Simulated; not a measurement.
# Structure: Puckered SnSe bilayer

Puckered SnSe bilayer; a = 4.392 Å and b = 4.241 Å in the plane. The picture shows the structure after relaxing cell and atoms with PBE with D3(BJ) dispersion.

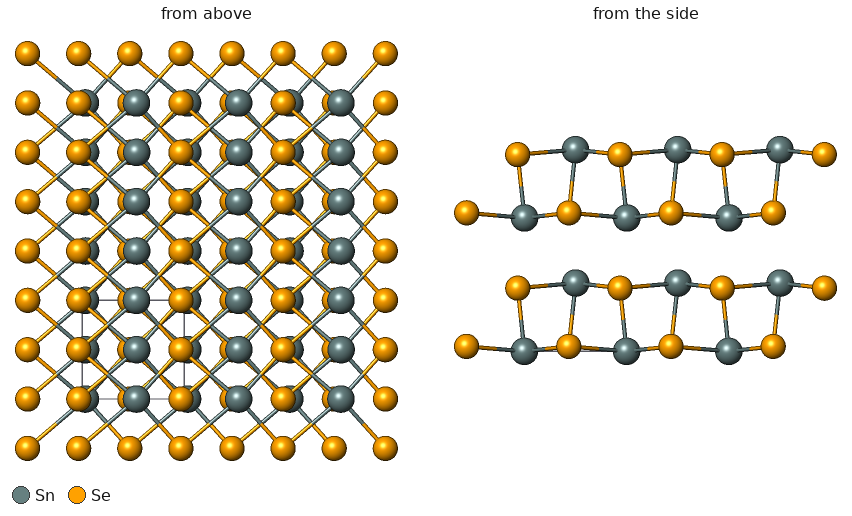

Two layers lie on one another. The gap between them, from the highest nuclei of one to the lowest of the next, measures 2.80 Å, and no bonds cross it. The closest atoms on its two sides are 3.56 Å apart. Around each Sn lie five Se, at the corners of a distorted square pyramid, 2.73–3.28 Å away.

Measured cost: 4.9 min on 4 threads of Arm Neoverse V2, shared host (cell relaxation, PBE-D3(BJ), SnSe, 8 atoms, k-mesh 8×8×1, cutoff 420 eV).
